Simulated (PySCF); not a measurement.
C₆H₈S

Input

```
{"job": {"kind": "nmr", "xc": "PBE0", "basis": "pcSseg-1"}, "charge": 0, "multiplicity": 1}
C      0.875181    -0.478963     1.424176
C      0.508550    -0.153610     0.166408
C      1.684117     0.483888    -0.544219
C     -0.815135    -0.031077    -0.469454
C     -1.862039    -0.596165     0.468134
C     -0.912526     0.646690    -1.527926
S     -1.020233     1.631697    -2.795483
H      1.878145    -0.578362     1.800711
H      0.248916    -0.924962     2.186452
H      2.560478     0.236782     0.089352
H      1.626909     1.626542    -0.341377
H      1.617737     0.304134    -1.652911
H     -2.958410    -0.830267     0.048675
H     -1.817633     0.168790     1.340281
H     -1.438138    -1.576374     0.979418
```

Launched as:

```sh
OMP_NUM_THREADS=1 python probes_run.py task.json out
```

Geometry: GFN2-xTB, normal-mode sample at 600 K.

All numbers below come from PySCF, PBE0/pcSseg-1, SCF density, gas phase, non-relativistic.

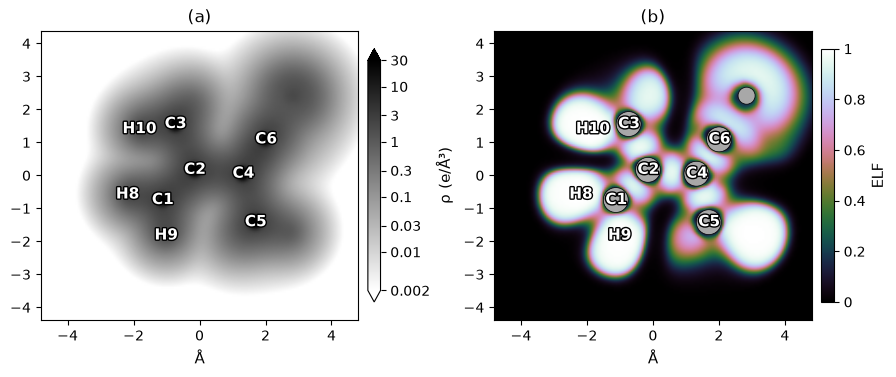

Figure 1. (a) total electron density; (b) electron localisation function on the plane of atoms C2, C4 and C5. Grey discs cover the atomic cores in the ELF map.

### What do the fields say about this system?

- Atoms in the plane: C and H.
- C–C (1.26 Å): ρ at the midpoint is about 2.6 e/Å³; the ELF peaks at about 0.90 between the atoms; a short, multiple covalent bond.
- C–H (1.08 Å): the density is about 2 e/Å³ at the midpoint; the ELF climbs to about 1 towards the hydrogen, as it does in any bond to H: an ordinary covalent bond to hydrogen.
- C–C (1.35 Å): ρ at the midpoint is about 2.2 e/Å³; the ELF peaks at about 0.90 between the atoms: a covalent bond.
- The ELF also peaks beside S7, away from the bonds: lone-pair regions.

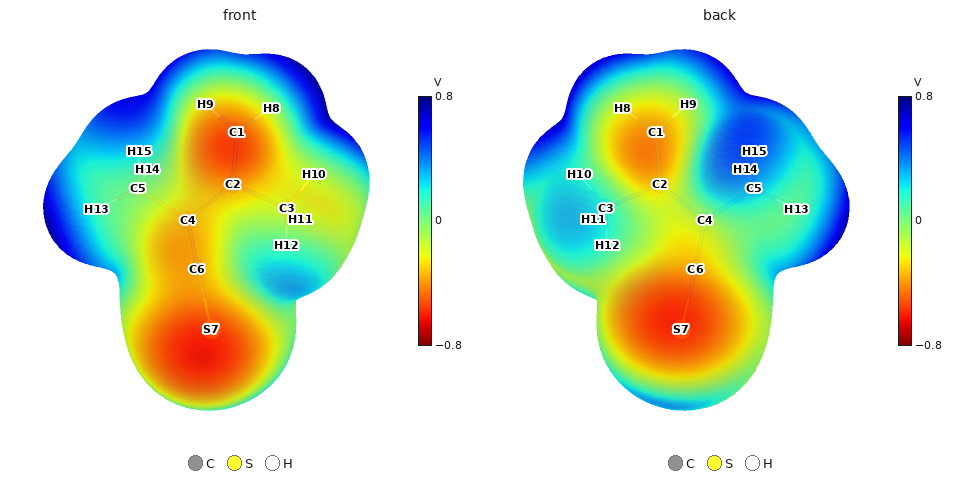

Figure 2. The molecular electrostatic potential painted on the density surface at 0.001 e/bohr³, seen from the front and from behind; red is negative and blue positive.

### Where is the surface potential most negative and most positive?

The most negative region (about −0.6 V) lies over S7, the most positive (about +0.7 V) over H8, H10 and H13.

The PBE0/pcSseg-1 NMR shielding run behind this (15 atoms in its input) took 1.7 min (wall time) on one thread of Intel Xeon at 2.5 GHz, with a peak memory of 0.71 GiB. The host was shared, so the time is rough.
